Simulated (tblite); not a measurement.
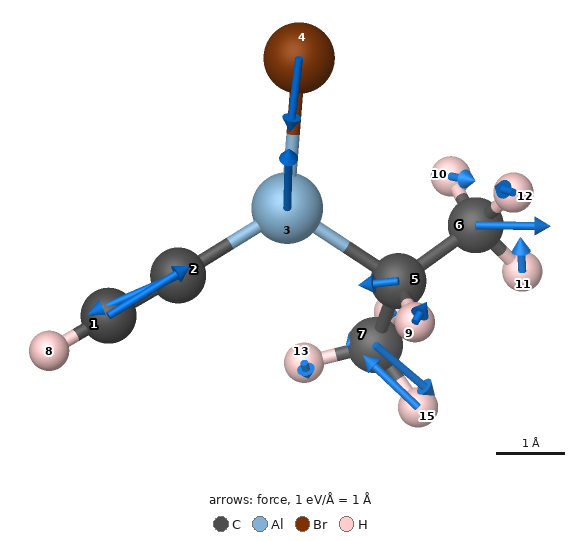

Starting geometry of C₅H₈AlBr with the computed forces as blue arrows. A ball-and-stick model, seen at a tilt.

All numbers below come from GFN2-xTB geometry optimisation, gas phase (tblite). 

### Is this structure relaxed? If not, where do the atoms go?

It isn't relaxed: the largest force vector, on Al atoms, is 1.48 eV/Å. The final displacements have little in common with the starting forces (cosine between the two patterns 0.20). After 139 geometry steps the energy has fallen by 45.7 kJ/mol. The atom that moves furthest after the best rigid fit is an H atom (0.85 Å). By element the largest moves are H 0.85 Å, Br 0.70 Å, Al 0.44 Å, C 0.40 Å. Among the contacts that change: Al–Br 2.376 → 2.266 Å, C–H 1.126 → 1.090 Å, C–C 1.512 → 1.539 Å, C–C 1.226 → 1.211 Å. Bond angles that change, for instance: C–Al–C 116.0° → 123.8°, C–C–H 113.9° → 106.6°, C–C–C 105.4° → 111.7°. Among other motions, groups turn about C–C by about 25°, C–C by about 20°.

Time and hardware: the GFN2-xTB geometry optimisation behind this (15 atoms in its input) needed 1.8 s of wall time on one thread of Arm Neoverse N1, with a peak memory of 0.18 GiB. The host was shared with other jobs.
